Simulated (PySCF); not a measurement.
# What a change does: single-point calculation on CuO

System: CuO, multiplicity 2, SMILES [O]=[Cu].
Method of run A: UKS PBE-D4/def2-SVP (PySCF 2.14.0).

The geometry comes from this level: PBE0-D4/def2-TZVPP. Text and figures count atoms from 1; the logs count them from 0 in places.

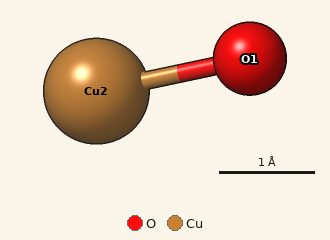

Fig. 1: The input geometry (ball-and-stick view, seen at a tilt; atoms are numbered from 1 in the order of the input). Sticks mark near contacts.

Input file, run A:
```python
import json, numpy as np
from pyscf import gto, scf, dft, mp, cc, lib
mol = gto.M(atom="""
O     -0.000000     0.000000    -0.071712
Cu     0.000000    -0.000000     1.684423
""", basis='def2-SVP', charge=0, spin=1, verbose=3, max_memory=4000)
def mean_field(mol):
    mf = dft.UKS(mol, xc='pbe')
    mf.grids.level = 3
    mf.disp = "d4"
    mf.conv_tol = 1e-9; mf.chkfile = None; mf.max_cycle = 100
    return mf
last = {}
def solved(mol):
    mf = mean_field(mol); mf.kernel(last.get('dm'))
    if not mf.converged: mf = mf.newton().run(mf.mo_coeff, mf.mo_occ).undo_soscf()
    for _ in range(2 if mol.verbose or not last else 0):   # follow an internal instability downhill
        mo, _, stable, _ = mf.stability(return_status=True)
        if stable: break
        mf.kernel(mf.make_rdm1(mo, mf.mo_occ))
        if not mf.converged: mf = mf.newton().run(mf.mo_coeff, mf.mo_occ).undo_soscf()
    assert mf.converged
    last['dm'] = mf.make_rdm1()
    return mf
out = {}
def energy(mol, gradient=False):
    mf = out['mf'] = solved(mol)
    e = mf.e_tot
    out.update(e=e, ref=mf.e_tot)
    if not gradient: return e
    return e, mf.nuc_grad_method().kernel()
print('Total energy: %.8f Eh' % energy(mol))
mf = out.pop('mf')
out['s2'] = mf.spin_square()[0]
out['dipole'] = mf.dip_moment(unit='Debye').tolist()
out['x'] = mol.atom_coords(unit='angstrom').tolist()
json.dump(out, open('result.json', 'w'))
```

Command:
```bash
OMP_NUM_THREADS=2 python input.py
```

Hardware: 2 threads of Intel Xeon @ 2.70GHz, 189 GiB of memory available, shared host.

Output (run A):
```
WARN: HOMO -0.0430644414000088 >= LUMO -0.0430644414000088
converged SCF energy = -1715.01977857818  <S^2> = 0.7639172  2S+1 = 2.0138691
<class 'pyscf.dft.uks.UKS'> wavefunction is stable in the internal stability analysis
Total energy: -1715.01977858 Eh
Dipole moment(X, Y, Z, Debye): -0.00000,  0.00000,  4.19344
```

The input of run B differs as follows (lines with − go, lines with + come):
```diff
-    mf = dft.UKS(mol, xc='pbe')
+    mf = dft.UKS(mol, xc='pbe0')
```

How does run B compare with run A?

The total energies belong to different methods, so their difference says nothing on which is more stable or more accurate. The functional changes from PBE to PBE0.

Output (run B):
```
WARN: HOMO -0.149806608582029 >= LUMO -0.149806608582029
converged SCF energy = -1715.01424805766  <S^2> = 0.77156549  2S+1 = 2.0214505
<class 'pyscf.dft.uks.UKS'> wavefunction is stable in the internal stability analysis
Total energy: -1715.01424806 Eh
Dipole moment(X, Y, Z, Debye):  0.00000, -0.00000,  4.72976
```

The two runs side by side:

```tsv
quantity	run A	run B
outcome	converged	converged
total energy (hartree)	−1715.019779	−1715.014248
⟨S²⟩	0.764	0.772
wall time (shared host)	6.8 s	7.2 s
```
